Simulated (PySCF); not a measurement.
System: C4H9ClO3Si (SMILES CO[Si]1(Cl)COCOC1).

The calculation's input:

```
{"job": {"kind": "nmr", "xc": "PBE0", "basis": "pcSseg-1"}, "charge": 0, "multiplicity": 1}
C      2.646175     0.497313    -1.240942
O      1.546205     0.748455    -0.398714
Si     0.589776    -0.243311     0.438696
Cl     1.683387    -1.482245     1.620822
C     -0.580555     0.903687     1.408455
O     -1.678450     1.274247     0.579940
C     -2.367853     0.201087     0.028349
O     -1.713443    -0.449549    -1.012440
C     -0.643661    -1.292923    -0.585587
H      3.195578     1.432133    -1.344941
H      2.302630     0.164459    -2.221276
H      3.296429    -0.264613    -0.808060
H     -0.121837     1.845788     1.707952
H     -0.966528     0.411359     2.312908
H     -3.275038     0.625457    -0.410577
H     -2.635197    -0.528177     0.821285
H     -0.225458    -1.705449    -1.505937
H     -1.060918    -2.131400    -0.008254
```

Launched as:

```sh
OMP_NUM_THREADS=1 python probes_run.py task.json out
```

Geometry: GFN2-xTB.

Method: PBE0/pcSseg-1, SCF density, gas phase, non-relativistic (PySCF).

### What will maps of the electron density and electron localisation function show?

Si–O (1.61 Å): ρ at the midpoint is about 1.2 e/Å³; the ELF peaks at about 0.85 between the atoms; a polar covalent bond.
Si–Cl (2.03 Å): ρ is about 0.94 e/Å³ halfway; the ELF peaks at about 0.90 between the atoms; a polar covalent bond.
C–H (1.09 Å): ρ at the midpoint is about 2.1 e/Å³; the ELF climbs to about 1 towards the hydrogen, as it does in any bond to H (an ordinary covalent bond to hydrogen).

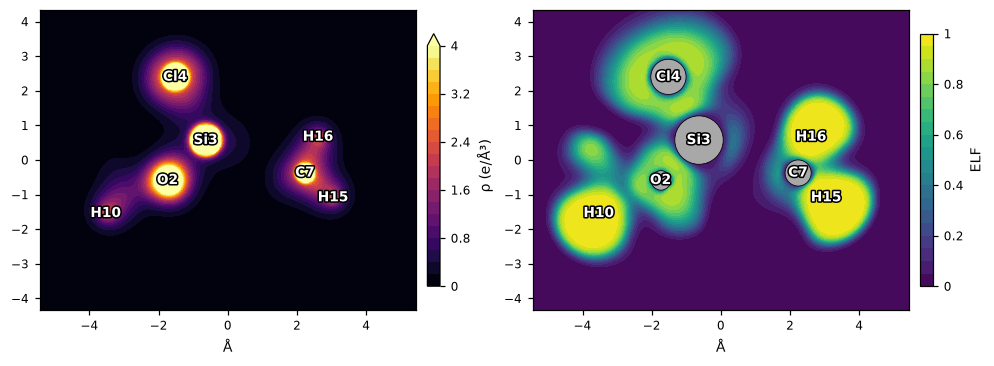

Computed electron density and electron localisation function on the plane of atoms H15, C7 and H16, in this order. Grey discs cover the atomic cores in the ELF map. 

Timing: the PBE0/pcSseg-1 NMR shielding run behind this (18 atoms in its input) took 38 s of wall time on one thread of Intel Xeon 6975P-C, with a peak memory of 0.96 GiB. The host was shared with other jobs, which can slow a run.
